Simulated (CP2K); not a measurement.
**Al2H3Cl (SMILES [AlH2][AlH][Cl]) at MNDOD**

Aim: the energy difference between two shapes of Al2H3Cl at MNDOD, from 2 runs. 

The calculation is run with CP2K 2026.2.

4 further runs of the same task are left out: 4 set aside as unsound or not needed.

## (1) The structure to begin with

Al2H3Cl has 6 atoms, charge 0, and is taken as a singlet. As SMILES, `[AlH2][AlH][Cl]`. The shape comes from GFN2-xTB, which is rough for such elements, and wasn't checked as a minimum.

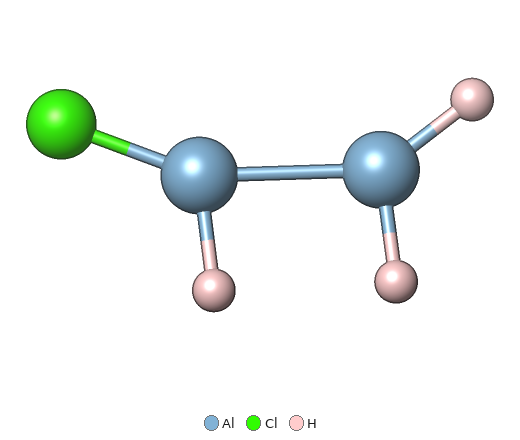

The structure, seen from a chosen angle (aluminium light blue, chlorine green, hydrogen pink).

## (2) Energy and forces at MNDOD

Input file run.inp:

```
&GLOBAL
  PROJECT_NAME run
  RUN_TYPE ENERGY_FORCE
  PRINT_LEVEL MEDIUM
&END GLOBAL

&FORCE_EVAL
  METHOD QUICKSTEP
  &DFT
    CHARGE 0
    MULTIPLICITY 1
    # Quickstep
    &QS
      METHOD MNDOD
      EPS_DEFAULT 1.0E-10
      &SE
        &COULOMB
          CUTOFF [angstrom] 50
          RC_RANGE [angstrom] 0
        &END COULOMB
        &EXCHANGE
          CUTOFF [angstrom] 50
          RC_RANGE [angstrom] 0
        &END EXCHANGE
      &END SE
    &END QS
    &POISSON
      PERIODIC NONE
      POISSON_SOLVER ANALYTIC
    &END POISSON
    &SCF
      SCF_GUESS ATOMIC
      EPS_SCF 1.0E-07
      MAX_SCF 80
      ADDED_MOS 2
      &DIAGONALIZATION
        ALGORITHM STANDARD
      &END DIAGONALIZATION
      &MIXING
        METHOD DIRECT_P_MIXING
        ALPHA 0.4
      &END MIXING
    &END SCF
    # extra output
    &PRINT
      &MOMENTS
        PERIODIC F
        REFERENCE COM
        MAX_MOMENT 1
      &END MOMENTS
      &MO ON
        ENERGIES T
        OCCUPATION_NUMBERS T
        NDIGITS 6
        &EACH
          QS_SCF 0
        &END EACH
        ADD_LAST NUMERIC
      &END MO
      &HIRSHFELD OFF
      &END HIRSHFELD
    &END PRINT
  &END DFT
  &SUBSYS
    # box in angstrom
    &CELL
      ABC [angstrom] 13.7 12.9 14.2
      PERIODIC NONE
    &END CELL
    &COORD
      Al     6.006465     6.835960     5.661605
      Al     7.627665     6.484190     7.526705
      Cl     8.698655     6.941120     9.185005
      H      6.194405     5.404020     5.020985
      H      5.001345     7.886600     5.014995
      H      7.828655     5.013400     6.880775
    &END COORD
  &END SUBSYS
  # extra output
  &PRINT
    &FORCES ON
    &END FORCES
  &END PRINT
&END FORCE_EVAL
```

Launch:

```console
$ OMP_NUM_THREADS=1 cp2k.psmp -i run.inp > run.out 2>&1
```

What it wrote:

```text
CP2K| version string:                                       CP2K version 2026.2
[...]
 GLOBAL| Method name                                                        CP2K
[...]
 GLOBAL| Run type                                                   ENERGY_FORCE
[...]
                             - Atoms:                                          6
[...]
                             - Spherical basis functions:                     30
[...]
 Number of electrons:                                                         16
[...]
     1 P_Mix/Diag. 0.40E+00    0.0     0.60860584       -12.4273201821 -1.24E+01
[...]
    17 DIIS/Diag.  0.60E-07    0.0     0.00000008       -14.9073623119 -2.11E-13
  *** SCF run converged in    17 steps ***
  Core-core repulsion energy [eV]:                            427.94425163232779
  Core Hamiltonian energy [eV]:                              -633.89096886032553
  Two-electron integral energy [eV]:                         -399.40648185985026
  Electronic energy [eV]:                                    -833.59420979025072
  Total energy [eV]:                                         -405.64995815792287
  Atomic reference energy [eV]:                               404.86606541828229
  Heat of formation [kcal/mol]:                               -18.07699744979753
[...]
 SE_DIPOLE| Moment [Debye]          0.04848570      -1.99649514      -1.16925184
 SE_DIPOLE| Derivative [a.u.]       0.00000000       0.00000000       0.00000000
 ENERGY| Total FORCE_EVAL ( QS ) energy [hartree]            -14.907362311901924
 FORCES| Atomic forces [hartree/bohr]
 FORCES|   Atom     x               y               z               |f|
 FORCES|      1  4.17790548E-03 -8.91530285E-03 -2.76883439E-04   9.84957784E-03
 FORCES|      2 -3.22937253E-02 -3.48165177E-02 -6.28245611E-02   7.87527782E-02
 FORCES|      3  9.87872485E-03  9.70603961E-03  1.86594097E-02   2.32372542E-02
 FORCES|      4 -7.26535862E-03  3.00080421E-02  9.17462302E-03   3.22093423E-02
 FORCES|      5  2.43681564E-02 -2.25268675E-02  1.75132868E-02   3.75230865E-02
 FORCES|      6  1.13429722E-03  2.65446063E-02  1.77541249E-02   3.19548385E-02
 FORCES| Sum    -2.77555756E-17  5.55111512E-17 -4.16333634E-17
 FORCES| Total atomic force                                       7.47341745E-17
[...]
```

It took 0.29 s on 1 thread of Arm Neoverse V1, shared host.

## (3) The distorted shape at the same level

Input file mol.inp:

```
&global
   project_name mol
   run_type ENERGY_FORCE
   print_level MEDIUM
&end

&force_eval
   method Quickstep
   &dft
      &qs
         method MNDOD
         eps_default 1.0E-10
         &se
            &coulomb
               cutoff [angstrom] 50
               rc_range [angstrom] 0
            &end
            &exchange
               cutoff [angstrom] 50
               rc_range [angstrom] 0
            &end
         &end
      &end
      # no periodic images
      &poisson
         periodic NONE
         poisson_solver ANALYTIC
      &end
      &scf
         scf_guess ATOMIC
         eps_scf 1.0E-07
         max_scf 80
         added_mos 2
         &diagonalization
            algorithm STANDARD
         &end
         &mixing
            method DIRECT_P_MIXING
            alpha 0.4
         &end
      &end
      &print
         &moments
            periodic F
            reference COM
            max_moment 1
         &end
         &mo ON
            energies T
            occupation_numbers T
            ndigits 6
            &each
               qs_scf 0
            &end
            add_last NUMERIC
         &end
         &hirshfeld OFF
         &end
      &end
   &end
   # structure
   &subsys
      &cell
         abc 13.6 12.9 14.1
         periodic NONE
      &end
      &coord
         Al     5.957975     6.835258     5.693068
         Al     7.712611     6.439272     7.520396
         Cl     8.586966     6.976794     9.124260
         H      6.134488     5.298910     4.979421
         H      5.013034     7.884882     4.975740
         H      7.686085     5.015118     6.903091
      &end
   &end
   # extra output
   &print
      &forces ON
      &end
   &end
&end
```

Launch:

```console
$ OMP_NUM_THREADS=1 cp2k.psmp mol.inp > mol.out
```

What it wrote:

```text
CP2K| version string:                                       CP2K version 2026.2
[...]
 GLOBAL| Method name                                                        CP2K
[...]
 GLOBAL| Run type                                                   ENERGY_FORCE
[...]
                             - Atoms:                                          6
[...]
                             - Spherical basis functions:                     30
[...]
 Number of electrons:                                                         16
[...]
     1 P_Mix/Diag. 0.40E+00    0.0     0.61675035       -12.3668285869 -1.24E+01
[...]
    21 DIIS/Diag.  0.39E-07    0.0     0.00000007       -14.8825043682 -5.68E-14
  *** SCF run converged in    21 steps ***
  Core-core repulsion energy [eV]:                            435.48565380282923
  Core Hamiltonian energy [eV]:                              -630.89754136755255
  Two-electron integral energy [eV]:                         -419.12330308941739
  Electronic energy [eV]:                                    -840.45919291226119
  Total energy [eV]:                                         -404.97353910943201
  Atomic reference energy [eV]:                               404.86606541828229
  Heat of formation [kcal/mol]:                                -2.47840239179192
[...]
 SE_DIPOLE| Moment [Debye]         -1.12185728      -2.07713013      -2.49628519
 SE_DIPOLE| Derivative [a.u.]       0.00000000       0.00000000       0.00000000
 ENERGY| Total FORCE_EVAL ( QS ) energy [hartree]            -14.882504368180381
 FORCES| Atomic forces [hartree/bohr]
 FORCES|   Atom     x               y               z               |f|
 FORCES|      1  1.50172877E-02 -2.45578315E-02 -1.07167985E-02   3.07157254E-02
 FORCES|      2 -7.95700162E-02 -4.07945814E-02 -1.15913072E-01   1.46394760E-01
 FORCES|      3  4.17066117E-02  2.74240229E-02  7.35088742E-02   8.88542237E-02
 FORCES|      4 -8.62225374E-03  4.52080441E-02  1.85403974E-02   4.96171024E-02
 FORCES|      5  2.09778305E-02 -2.15728357E-02  1.92284745E-02   3.57098143E-02
 FORCES|      6  1.04905401E-02  1.42931815E-02  1.53521245E-02   2.34528078E-02
 FORCES| Sum     9.02056208E-17 -5.55111512E-17 -1.38777878E-17
 FORCES| Total atomic force                                       1.06822914E-16
[...]
```

It took 0.28 s on 1 thread of Arm Neoverse V1, shared host.

## (4) Results

Level: MNDOD.

```
                                                  quantity           value
                                 first shape: total energy    -14.90736 Eh
                                first shape: dipole moment          2.31 D
                                  first shape: HOMO energy        -9.25 eV
                                  first shape: LUMO energy        -0.69 eV
                                first shape: HOMO–LUMO gap         8.56 eV
    first shape: heat of formation at this unrelaxed shape  -18.1 kcal/mol
                     first shape: largest force on an atom      4.050 eV/Å
                             distorted shape: total energy    -14.88250 Eh
                            distorted shape: dipole moment          3.44 D
                              distorted shape: HOMO energy        -8.84 eV
                              distorted shape: LUMO energy        -0.49 eV
                            distorted shape: HOMO–LUMO gap         8.36 eV
distorted shape: heat of formation at this unrelaxed shape   -2.5 kcal/mol
                 distorted shape: largest force on an atom      7.528 eV/Å
                    energy change with the atoms displaced        0.676 eV
```

With the atoms displaced the energy rises by 0.68 eV (65.3 kJ/mol). The first shape isn't relaxed at this level, so the change isn't measured from a minimum. The largest force (first shape) is 4.05 eV/Å: the shape isn't a stationary point for this species at this level.
